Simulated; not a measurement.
# Neighbours in ZrC, shell by shell

ZrC in the cubic space group F4̄3m, a = 5.090 Å. This is the relaxed structure, by PBE.

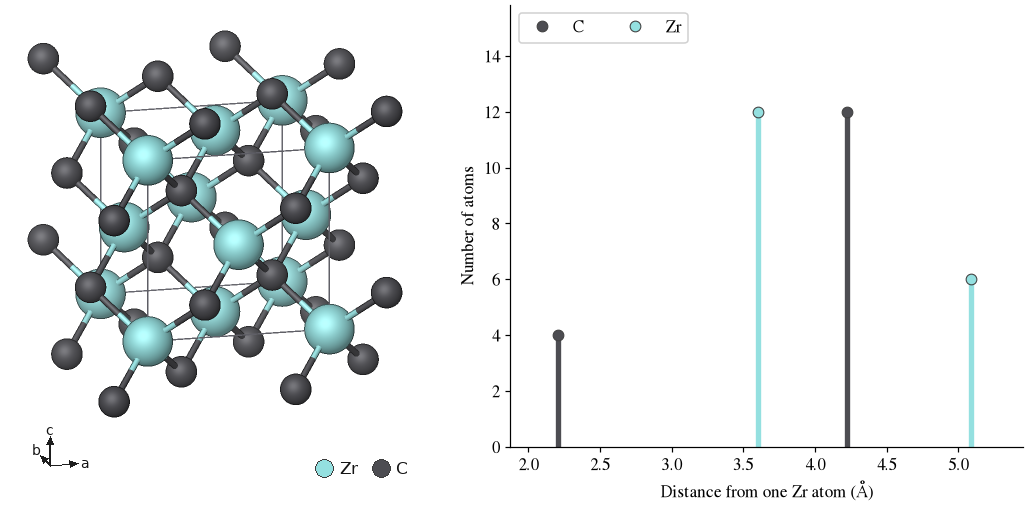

Counting outward from one Zr, the atoms come in shells: 4 C at 2.20 Å, 12 Zr at 3.60 Å, 12 C at 4.22 Å and 6 Zr at 5.09 Å. A pair distribution function has its peaks at these distances, each broadened by the atoms' motion. The nearest other Zr atoms lie 3.60 Å away, 1.63 times as far as the first shell.

```
distance (Å)  element  atoms
       2.204        C      4
       3.600       Zr     12
       4.221        C     12
       5.090       Zr      6
```

The structure was constructed for the calculation and doesn't come from an experiment.

Measured cost: 2.6 s on 4 threads of Arm Neoverse V1, shared host (cell relaxation, PBE, ZrC, 2 atoms, k-mesh 10×10×10, cutoff 420 eV).
